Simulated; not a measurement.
# Pulling apart: C2, between Pd (111) faces with pyramids, part 2 of 6

Wanted: the geometry, energy and conductance at each step of a pull.

DFT PBE, plane waves, PAW; relaxation of a junction, electrodes held but for their tips (the session's first sound run).

So far. Step 2 (Relaxing the junction, displacement 0 Å): The largest force component on a free atom ends at 0.008 eV/Å, under the limit of 0.05. The apex atoms end 5.18 Å apart, and their nearest bridge atoms lie at 1.94 Å (Pd–C) and 1.94 Å (Pd–C).

## (3) Transmission between the leads, displacement 0 Å

This step: DFT PBE, plane waves, PAW; transmission of a junction between electrodes.

The cell is now read as a scatterer between two semi-infinite leads, named by two sites one period apart. The scattering states in its self-consistent potential are matched to the leads' states at each energy. A mesh across the current samples the surface zone of the faces.

Contents of input.yaml:

```yaml
crystal:
  lattice:
    - [8.3580021536, 0.0, 0.0]
    - [4.1790010768, 7.2382421899, 0.0]
    - [0.0, 0.0, 25.489374137]
  atoms:
    - { symbol: Pd, position: [0.722222222, 0.722222222, 1.0e-10] }
    - { symbol: Pd, position: [0.722222222, 0.055555556, 1.0e-10] }
    - { symbol: Pd, position: [0.722222222, 0.388888889, 1.0e-10] }
    - { symbol: Pd, position: [0.055555556, 0.722222222, 1.0e-10] }
    - { symbol: Pd, position: [0.0555555557, 0.0555555557, 1.0e-10] }
    - { symbol: Pd, position: [0.0555555557, 0.3888888887, 1.0e-10] }
    - { symbol: Pd, position: [0.388888889, 0.722222222, 1.0e-10] }
    - { symbol: Pd, position: [0.3888888887, 0.0555555557, 1.0e-10] }
    - { symbol: Pd, position: [0.388888889, 0.388888889, 1.0e-10] }
    - { symbol: Pd, position: [0.8333333333, 0.8333333333, 0.0892434646] }
    - { symbol: Pd, position: [0.833333333, 0.166666667, 0.0892434646] }
    - { symbol: Pd, position: [0.833333333, 0.5, 0.0892434646] }
    - { symbol: Pd, position: [0.166666667, 0.833333333, 0.0892434646] }
    - { symbol: Pd, position: [0.1666666667, 0.1666666667, 0.0892434646] }
    - { symbol: Pd, position: [0.166666667, 0.5, 0.0892434646] }
    - { symbol: Pd, position: [0.5, 0.833333333, 0.0892434646] }
    - { symbol: Pd, position: [0.5, 0.166666667, 0.0892434646] }
    - { symbol: Pd, position: [0.5, 0.5, 0.0892434646] }
    - { symbol: Pd, position: [0.9444444443, 0.9444444443, 0.1784869291] }
    - { symbol: Pd, position: [0.944444444, 0.277777778, 0.1784869291] }
    - { symbol: Pd, position: [0.9444444443, 0.6111111113, 0.1784869291] }
    - { symbol: Pd, position: [0.277777778, 0.944444444, 0.1784869291] }
    - { symbol: Pd, position: [0.277777778, 0.277777778, 0.1784869291] }
    - { symbol: Pd, position: [0.277777778, 0.611111111, 0.1784869291] }
    - { symbol: Pd, position: [0.6111111113, 0.9444444443, 0.1784869291] }
    - { symbol: Pd, position: [0.611111111, 0.277777778, 0.1784869291] }
    - { symbol: Pd, position: [0.611111111, 0.611111111, 0.1784869291] }
    - { symbol: Pd, position: [0.392185474, 0.392185474, 0.265677591] }
    - { symbol: Pd, position: [0.715629052, 0.392185474, 0.265677591] }
    - { symbol: Pd, position: [0.392185474, 0.715629052, 0.265677591] }
    - { symbol: Pd, position: [0.5, 0.5, 0.3537215926] }
    - { symbol: C, position: [0.5, 0.5, 0.429957905] }
    - { symbol: C, position: [0.5, 0.5, 0.4807986303] }
    - { symbol: Pd, position: [0.5, 0.5, 0.5570349427] }
    - { symbol: Pd, position: [0.607814526, 0.607814526, 0.6450789442] }
    - { symbol: Pd, position: [0.284370948, 0.607814526, 0.6450789442] }
    - { symbol: Pd, position: [0.607814526, 0.284370948, 0.6450789442] }
    - { symbol: Pd, position: [0.388888889, 0.388888889, 0.7322696061] }
    - { symbol: Pd, position: [0.388888889, 0.722222222, 0.7322696061] }
    - { symbol: Pd, position: [0.3888888887, 0.0555555557, 0.7322696061] }
    - { symbol: Pd, position: [0.722222222, 0.388888889, 0.7322696061] }
    - { symbol: Pd, position: [0.722222222, 0.722222222, 0.7322696061] }
    - { symbol: Pd, position: [0.722222222, 0.055555556, 0.7322696061] }
    - { symbol: Pd, position: [0.0555555557, 0.3888888887, 0.7322696061] }
    - { symbol: Pd, position: [0.055555556, 0.722222222, 0.7322696061] }
    - { symbol: Pd, position: [0.0555555557, 0.0555555557, 0.7322696061] }
    - { symbol: Pd, position: [0.5, 0.5, 0.8215130706] }
    - { symbol: Pd, position: [0.5, 0.833333333, 0.8215130706] }
    - { symbol: Pd, position: [0.5, 0.166666667, 0.8215130706] }
    - { symbol: Pd, position: [0.833333333, 0.5, 0.8215130706] }
    - { symbol: Pd, position: [0.8333333333, 0.8333333333, 0.8215130706] }
    - { symbol: Pd, position: [0.833333333, 0.166666667, 0.8215130706] }
    - { symbol: Pd, position: [0.166666667, 0.5, 0.8215130706] }
    - { symbol: Pd, position: [0.166666667, 0.833333333, 0.8215130706] }
    - { symbol: Pd, position: [0.1666666667, 0.1666666667, 0.8215130706] }
    - { symbol: Pd, position: [0.611111111, 0.611111111, 0.9107565351] }
    - { symbol: Pd, position: [0.6111111113, 0.9444444443, 0.9107565351] }
    - { symbol: Pd, position: [0.611111111, 0.277777778, 0.9107565351] }
    - { symbol: Pd, position: [0.9444444443, 0.6111111113, 0.9107565351] }
    - { symbol: Pd, position: [0.9444444443, 0.9444444443, 0.9107565351] }
    - { symbol: Pd, position: [0.944444444, 0.277777778, 0.9107565351] }
    - { symbol: Pd, position: [0.277777778, 0.611111111, 0.9107565351] }
    - { symbol: Pd, position: [0.277777778, 0.944444444, 0.9107565351] }
    - { symbol: Pd, position: [0.277777778, 0.277777778, 0.9107565351] }
kpoints:
  mp_grid: { grid: [4, 4, 1] }
scf:
  occupations: { method: fermi_dirac, width: 0.1 }
hamiltonian:
  xc: pbe
output:
  transmission:
    leads: [[55, 0]]
    e_range: [-0.42, 0.42]
    de: 0.035
    kmesh: [4, 4]
  write_potential: true
  write_density: true
  volumetric_format: npy
```

Launch:

```sh
dft run input.yaml --threads 16 --pin off --max-ram 61440MiB --backend cuda --events-out ev --progress --plain --runs-dir out --max-vram 78GiB
```

Numbers of over 12 decimals in the logs are rounded to 6 here.

Output:

```text
[...]
Crystal: 64 atoms, lattice volume = 1542.037 Å³
Basis set: ecut = 420 eV, 29965 PW (Γ)
Bands: 675, of which v1, the nominal top of the filled ones, is band 562 counted from 1 (561 counted from 0)
Symmetry: 12 space group operations
[...]
k-points: 4 of 16
[...]
SCF iter   1: F=—  HF=-432802.269692 eV  |F-HF|=—  |Δ(HF+E_count)|=         —  Δρ=1.96e-2  dr2=1.10e2  ethr=1.77e-3  ⟨swp⟩=6.2  Hψ=9414  notcnv=0  defer=240
[...]
SCF iter   6: F=—  HF=-432801.416701 eV  |F-HF|=—  |Δ(HF+E_count)|=   9.24e-3  Δρ=2.22e-4  dr2=1.60e-3  ethr=1.08e-6  ⟨swp⟩=2.0  Hψ=2429  notcnv=0  defer=269
[...]
SCF iter  11: F=—  HF=-432801.402210 eV  |F-HF|=—  |Δ(HF+E_count)|=   1.63e-7  Δρ=6.10e-6  dr2=1.74e-6  ethr=6.82e-10  ⟨swp⟩=2.0  Hψ=3191  notcnv=0  defer=269
[...]
SCF iter  13: F=-432801.402210 eV  HF=-432801.402210 eV  |F-HF|=1.23e-8  |Δ(HF+E_count)|=  8.73e-10  Δρ=7.88e-7  dr2=1.91e-8  ethr=8.90e-12  ⟨swp⟩=13.2  Hψ=9573  notcnv=0
SCF 1 converged in 13 iterations: F = -432801.402210 eV  dr2 = 1.91e-8
[...]
transmission: 16 of 160 steps passed
transmission: 32 of 160 steps passed
[...]
transmission: 160 of 160 steps passed
[...]
SCF converged after 13 iterations
[...]
--- Transmission ---
  basis      : 517 plane waves across, 40 finite elements along
  points     : 4, standing for a mesh of 4 x 4
  on the GPU : 4 of these points
  filling    : by the input's occupations and mesh, since the crystals that have channels conduct as metals do. If one of these is a semiconductor, that mesh has misplaced its level
  energies   : 25 from -0.420000 to 0.420000 eV about the Fermi level, 0.035000 eV apart; the leads are filled to 0.000000 eV, and channels, transmission and decay are at 0.000000 eV
  crystal 0  : Pd9, at the sites [55, 0], period 2.2748 Å, over 13.65 Å; its Hamiltonian steps by up to 59.7 meV: too much for a lead, lay more layers or, if its atoms are ordered, name the step of that order
    offset         : up to 0.0000 Å between an atom of the period and one for which it stands
    filled         : 46.5 meV over the level at which it is neutral
    channels       : 1.056250e1 a spin
    conductance    : 1.4510e15 S/m² at 300 K; may be off by some 0.2 % by where its bands' edges are placed, 13.1 % from the k-mesh, 17.9 % from the distance to neutral
  junction   : crystal 0 to crystal 0, -0.44 to 22.78 Å
    transmission   : 1.016882e0 a spin
    conductance    : 1.4479e14 S/m² at 300 K (1.8801e14 on every other point, 1.1934e14 on every other energy)
    error estimate : 17.6 % from the energy spacing and 51.7 % from band edges of the leads and from resonances (wavevectors taken as independent; lower de), 44.7 % from the k-mesh, 90.9 % from the steps of its leads' Hamiltonians or their offsets (lay more layers), 0.1 % from the distance to neutral
    resistance     : 6.2116e-3 Ω µm² beyond half of each lead's own
```

Wall time 1.8 min (1 × NVIDIA GB200 with 16 threads of Arm Neoverse V2, shared host); peak memory 6.6 GiB; 16 min of CPU time.

Numbers from this step:

| Quantity | Value |
| --- | --- |
| energy at zero smearing | -432799.2551 eV |
| transmission at the Fermi level (a spin, zone mean) | 1.017 |
| potential step in the lower lead | 59.7 meV |
| conductance of the junction | 1.131 G₀ |
| conductance of the bulk lead, a 3×3 cell, mean over the mesh | 11.33 G₀ |
| channels of the bulk lead, one spin, mean over the mesh | 10.56 |

Table of transmission, one spin by energy, zero at the Fermi level:

| energy (eV) | transmission, one spin |
| --- | --- |
| -0.420 | 1.92 |
| -0.385 | 2.29 |
| -0.350 | 2.75 |
| -0.315 | 2.60 |
| -0.280 | 2.57 |
| -0.210 | 2.04 |
| -0.175 | 1.96 |
| -0.140 | 1.78 |
| -0.070 | 1.15 |
| -0.035 | 0.895 |
| 0.000 | 1.02 |
| 0.035 | 1.16 |
| 0.070 | 1.73 |
| 0.140 | 0.705 |
| 0.175 | 0.505 |
| 0.210 | 0.421 |
| 0.280 | 0.352 |
| 0.315 | 0.337 |
| 0.385 | 0.310 |
| 0.420 | 0.291 |

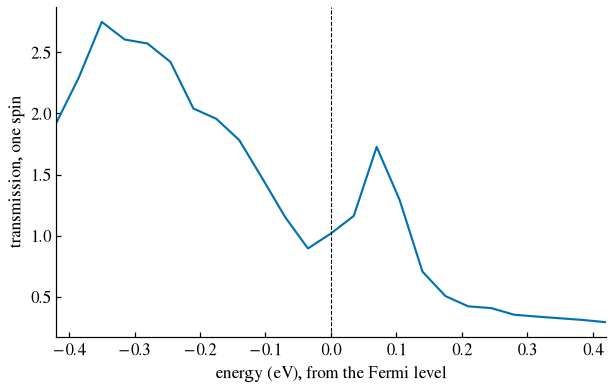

Transmission, one spin against energy.

The open channels of the lead, one spin by energy, zero at the Fermi level:

| energy (eV) | open channels of the lead, one spin |
| --- | --- |
| -0.420 | 16 |
| -0.315 | 17.9 |
| -0.245 | 19.1 |
| -0.140 | 18.4 |
| -0.035 | 12.1 |
| 0.000 | 10.6 |
| 0.035 | 9.81 |
| 0.140 | 6.81 |
| 0.245 | 4.38 |
| 0.315 | 4.19 |
| 0.420 | 4.94 |

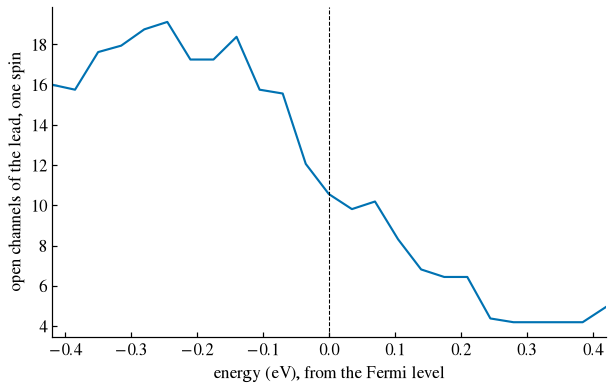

Open channels of the lead, one spin, plotted against energy.

The planar mean of the electrostatic potential energy, less the Fermi level oscillates, so the rows of the table below give means over windows of 1 Å about each position, cut where the curve ends. Its maxima inside the range that stand out by 2 % of the span (Å: eV): 1.1: 1.02, 3.4: 1.11, 5.9: 2.23, 8.1: 4.23, 10.2: 5.47, 11.6: 5.45, 13.0: 5.47, 15.2: 4.22, 17.4: 2.48, 19.8: 1.10, 21.9: 0.632, 24.4: 1.01. Its minima: 2.4: -17.2, 4.5: -17.9, 6.7: -2.35, 9.1: 2.99, 11.0: 4.52, 12.3: 4.49, 14.3: 2.98, 16.6: -2.32, 18.7: -17.9, 21.0: -18, 23.2: -18.0.

The planar mean of the electrostatic potential energy, less the Fermi level by z; means over each step:

| z (Å) | planar mean of the electrostatic potential energy, less the Fermi level (eV) |
| --- | --- |
| 0 | -14.6 |
| 1 | -2.13 |
| 2 | -12.7 |
| 3 | -5.35 |
| 4 | -8.25 |
| 5 | -9.93 |
| 6 | 1.01 |
| 7 | -1.04 |
| 8 | 3.70 |
| 9 | 3.29 |
| 10 | 5.02 |
| 11 | 4.84 |
| 12 | 4.91 |
| 13 | 5.13 |
| 14 | 3.51 |
| 15 | 3.79 |
| 16 | 0.0208 |
| 17 | 0.277 |
| 18 | -5.98 |
| 19 | -11.7 |
| 20 | -2.83 |
| 21 | -14.1 |
| 22 | -2.14 |
| 23 | -13.1 |
| 24 | -4.57 |
| 25 | -8.12 |

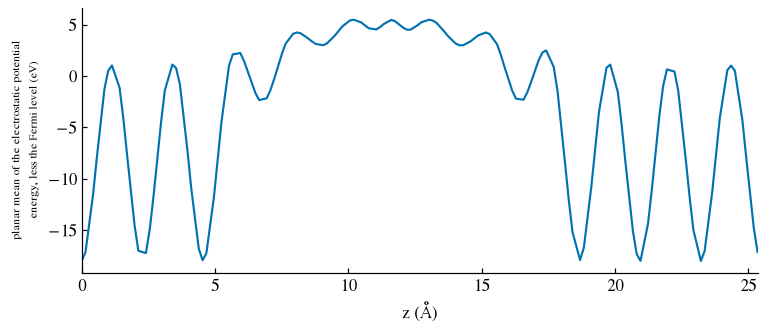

Planar mean of the electrostatic potential energy, less the Fermi level, plotted against z.

By hand: the program gives 1.4479 × 10^14 S/m² over the cell's cross-section of 60.50 Å² = 6.050 × 10^-19 m², so one cell conducts 8.759 × 10^-5 S. Divided by G0 = 2e²/h = 7.748 × 10^-5 S this is 1.13 G0, a resistance of 11.4 kΩ.

The conductance is 1.13 G₀. The lead's Hamiltonian steps by 59.7 meV, which the program calls too much for a lead. The largest term of the program's error estimate is 91 %, from the steps of its leads' Hamiltonians or their offsets.

## (4) Relaxing the junction, displacement 0.3 Å

This step: DFT PBE, plane waves, PAW; relaxation of a junction, electrodes held but for their tips.

The electrodes are moved to a displacement of 0.3 Å, starting from the last relaxed geometry, with the added length put in thirds behind each tip atom and into one gap between the tips; the free atoms then relax.

The cell differs from the one that the last finished run ended in (c 25.489 → 25.789 Å).

Contents of input.yaml:

```yaml
crystal:
  lattice:
    - [8.3580021536, 0.0, 0.0]
    - [4.1790010768, 7.2382421899, 0.0]
    - [0.0, 0.0, 25.789374137]
  atoms:
    - { symbol: Pd, position: [0.722222222, 0.722222222, 0.0] }
    - { symbol: Pd, position: [0.722222222, 0.055555556, 0.0] }
    - { symbol: Pd, position: [0.722222222, 0.388888889, 0.0] }
    - { symbol: Pd, position: [0.055555556, 0.722222222, 0.0] }
    - { symbol: Pd, position: [0.055555556, 0.055555556, 0.0] }
    - { symbol: Pd, position: [0.055555556, 0.388888889, 0.0] }
    - { symbol: Pd, position: [0.388888889, 0.722222222, 0.0] }
    - { symbol: Pd, position: [0.388888889, 0.055555556, 0.0] }
    - { symbol: Pd, position: [0.388888889, 0.388888889, 0.0] }
    - { symbol: Pd, position: [0.833333333, 0.833333333, 0.088205322] }
    - { symbol: Pd, position: [0.833333333, 0.166666667, 0.088205322] }
    - { symbol: Pd, position: [0.833333333, 0.5, 0.088205322] }
    - { symbol: Pd, position: [0.166666667, 0.833333333, 0.088205322] }
    - { symbol: Pd, position: [0.166666667, 0.166666667, 0.088205322] }
    - { symbol: Pd, position: [0.166666667, 0.5, 0.088205322] }
    - { symbol: Pd, position: [0.5, 0.833333333, 0.088205322] }
    - { symbol: Pd, position: [0.5, 0.166666667, 0.088205322] }
    - { symbol: Pd, position: [0.5, 0.5, 0.088205322] }
    - { symbol: Pd, position: [0.944444444, 0.944444444, 0.176410645] }
    - { symbol: Pd, position: [0.944444444, 0.277777778, 0.176410645] }
    - { symbol: Pd, position: [0.944444444, 0.611111111, 0.176410645] }
    - { symbol: Pd, position: [0.277777778, 0.944444444, 0.176410645] }
    - { symbol: Pd, position: [0.277777778, 0.277777778, 0.176410645] }
    - { symbol: Pd, position: [0.277777778, 0.611111111, 0.176410645] }
    - { symbol: Pd, position: [0.611111111, 0.944444444, 0.176410645] }
    - { symbol: Pd, position: [0.611111111, 0.277777778, 0.176410645] }
    - { symbol: Pd, position: [0.611111111, 0.611111111, 0.176410645] }
    - { symbol: Pd, position: [0.392185474, 0.392185474, 0.262587044] }
    - { symbol: Pd, position: [0.715629052, 0.392185474, 0.262587044] }
    - { symbol: Pd, position: [0.392185474, 0.715629052, 0.262587044] }
    - { symbol: Pd, position: [0.5, 0.5, 0.353484422] }
    - { symbol: C, position: [0.5, 0.5, 0.428833901] }
    - { symbol: C, position: [0.5, 0.5, 0.482960777] }
    - { symbol: Pd, position: [0.5, 0.5, 0.558310255] }
    - { symbol: Pd, position: [0.607814526, 0.607814526, 0.649207634] }
    - { symbol: Pd, position: [0.284370948, 0.607814526, 0.649207634] }
    - { symbol: Pd, position: [0.607814526, 0.284370948, 0.649207634] }
    - { symbol: Pd, position: [0.388888889, 0.388888889, 0.735384033] }
    - { symbol: Pd, position: [0.388888889, 0.722222222, 0.735384033] }
    - { symbol: Pd, position: [0.388888889, 0.055555556, 0.735384033] }
    - { symbol: Pd, position: [0.722222222, 0.388888889, 0.735384033] }
    - { symbol: Pd, position: [0.722222222, 0.722222222, 0.735384033] }
    - { symbol: Pd, position: [0.722222222, 0.055555556, 0.735384033] }
    - { symbol: Pd, position: [0.055555556, 0.388888889, 0.735384033] }
    - { symbol: Pd, position: [0.055555556, 0.722222222, 0.735384033] }
    - { symbol: Pd, position: [0.055555556, 0.055555556, 0.735384033] }
    - { symbol: Pd, position: [0.5, 0.5, 0.823589355] }
    - { symbol: Pd, position: [0.5, 0.833333333, 0.823589355] }
    - { symbol: Pd, position: [0.5, 0.166666667, 0.823589355] }
    - { symbol: Pd, position: [0.833333333, 0.5, 0.823589355] }
    - { symbol: Pd, position: [0.833333333, 0.833333333, 0.823589355] }
    - { symbol: Pd, position: [0.833333333, 0.166666667, 0.823589355] }
    - { symbol: Pd, position: [0.166666667, 0.5, 0.823589355] }
    - { symbol: Pd, position: [0.166666667, 0.833333333, 0.823589355] }
    - { symbol: Pd, position: [0.166666667, 0.166666667, 0.823589355] }
    - { symbol: Pd, position: [0.611111111, 0.611111111, 0.911794677] }
    - { symbol: Pd, position: [0.611111111, 0.944444444, 0.911794677] }
    - { symbol: Pd, position: [0.611111111, 0.277777778, 0.911794677] }
    - { symbol: Pd, position: [0.944444444, 0.611111111, 0.911794677] }
    - { symbol: Pd, position: [0.944444444, 0.944444444, 0.911794677] }
    - { symbol: Pd, position: [0.944444444, 0.277777778, 0.911794677] }
    - { symbol: Pd, position: [0.277777778, 0.611111111, 0.911794677] }
    - { symbol: Pd, position: [0.277777778, 0.944444444, 0.911794677] }
    - { symbol: Pd, position: [0.277777778, 0.277777778, 0.911794677] }
kpoints:
  mp_grid: { grid: [2, 2, 1] }
scf:
  occupations: { method: fermi_dirac, width: 0.1 }
hamiltonian:
  xc: pbe
relax:
  constraints:
    - { sites: [0, 1, 2, 3, 4, 5, 6, 7, 8, 9, 10, 11, 12, 13, 14, 15, 16, 17, 18, 19, 20, 21, 22, 23, 24, 25, 26, 37, 38, 39, 40, 41, 42, 43, 44, 45, 46, 47, 48, 49, 50, 51, 52, 53, 54, 55, 56, 57, 58, 59, 60, 61, 62, 63] }
  f_tol: 0.05
  max_steps: 45
```

Output:

```text
[...]
Crystal: 64 atoms, lattice volume = 1560.186 Å³
Basis set: ecut = 420 eV, 30363 PW (Γ), exchange–correlation on 120×120×360 points (8 copies of the dense FFT grid, shifted against one another)
Bands: 675, of which v1, the nominal top of the filled ones, is band 562 counted from 1 (561 counted from 0)
Symmetry: 12 space group operations
[...]
k-points: 2 of 4
[...]
- { symbol: Pd, position: [0.388888889, 0.388889, 2.0312497734167878e-10] }
    - { symbol: Pd, position: [0.833333, 0.833333, 0.088205] }
    - { symbol: Pd, position: [0.833333, 0.166667, 0.088205] }
[...]
- { symbol: C, position: [0.5, 0.5, 0.430684] }
    - { symbol: C, position: [0.5, 0.5, 0.481111] }
[...]
- { symbol: Pd, position: [0.944444, 0.277778, 0.911795] }
    - { symbol: Pd, position: [0.277777778, 0.611111, 0.911795] }
    - { symbol: Pd, position: [0.277778, 0.944444, 0.911795] }
    - { symbol: Pd, position: [0.277778, 0.277778, 0.911795] }
[key lines of the parts left out:]
SCF converged after 4 iterations
```

Elapsed: 5.9 s, on 1 × NVIDIA GB200 with 16 threads; peak memory 1.6 GiB.

Relaxation path:

| step | energy less that of the first step (eV) | largest force component (eV/Å) |
| --- | --- | --- |
| 1 | 0.0000 | 3.6329 |
| 2 | -0.1644 | 1.7941 |
| 3 | -0.1956 | 0.3618 |
| 4 | -0.1997 | 0.2416 |
| 5 | -0.2004 | 0.0096 |
| 6 | -0.2004 | 0.0093 |

Forces are held to the 12 operations that the run works with; a distortion that breaks them can't arise in this run.

The atoms that moved most (Å):

| atom | dx | dy | dz | length |
| --- | --- | --- | --- | --- |
| C33 | 0.000 | 0.000 | -0.048 | 0.048 |
| C32 | 0.000 | 0.000 | 0.048 | 0.048 |
| Pd31 | 0.000 | 0.000 | 0.023 | 0.023 |
| Pd34 | 0.000 | 0.000 | -0.023 | 0.023 |
| Pd37 | 0.000 | 0.008 | -0.018 | 0.020 |
| Pd36 | 0.007 | -0.004 | -0.018 | 0.020 |
| Pd35 | -0.007 | -0.004 | -0.018 | 0.020 |
| Pd29 | -0.007 | 0.004 | 0.018 | 0.020 |

By hand: the energy changes by +0.4401 eV over 0.30 Å, a mean force of 1.467 eV/Å × 1.602 = 2.35 nN, on the relaxations' thin mesh.

The largest force component on a free atom ends at 0.009 eV/Å, under the limit of 0.05. The apex atoms end 5.24 Å apart, and their nearest bridge atoms lie at 1.97 Å (Pd–C) and 1.97 Å (Pd–C).

(Continued in part 3 of 6.)

[Logs are printed without paths, hosts, clocks, repeated set-up lines and the standing remarks that a program may print on its own settings, such as how far it seeks lower states.]

[Hosts, paths, dates, database ids (printed as entryN), source tags and the programs' standing remarks are cut or masked in the printed files.]
